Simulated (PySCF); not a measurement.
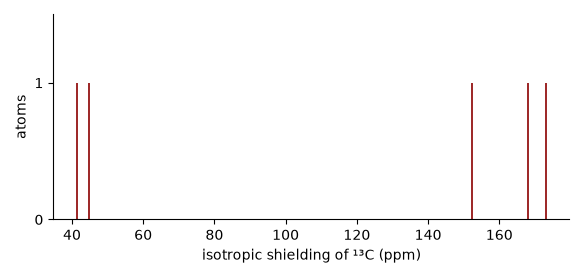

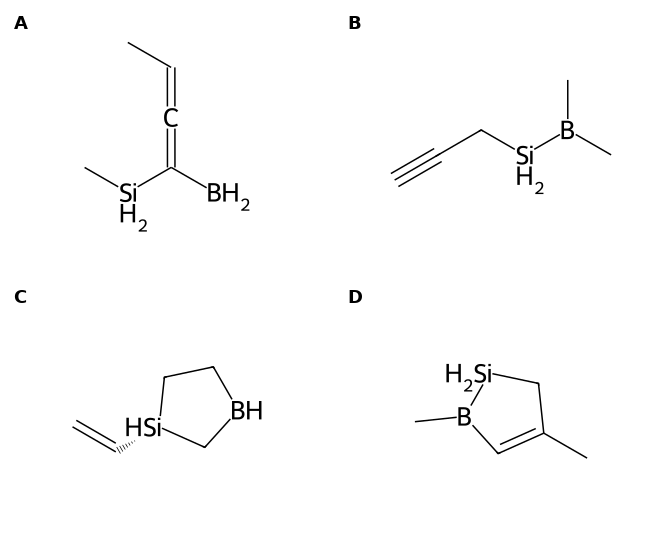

The sticks are computed shieldings of one of the molecules, for one fixed geometry (GFN2-xTB) with near-equal lines merged to their mean. Low shielding means a high chemical shift. Method: GIAO PBE0/pcSseg-1 NMR shielding, non-relativistic, gas phase (PySCF 2.14.0).

> Which molecule gives this pattern?

C, `C=C[Si@H]1CBCC1`. Its 5 C atoms give lines at 41.3, 44.7, 152.4, 168.2, 173.1 ppm.

The geometry is semi-empirical. Around B, Si such bond lengths and angles can be off by a tenth of an ångström or more and by several degrees, and values that hang on the shape move with them.

Time and hardware: 4 timed runs behind this (PBE0/pcSseg-1 NMR shielding; inputs of 18 atoms) took 20 to 21 s of wall time each, on one thread of Arm Neoverse V2. The hosts were shared with other jobs.
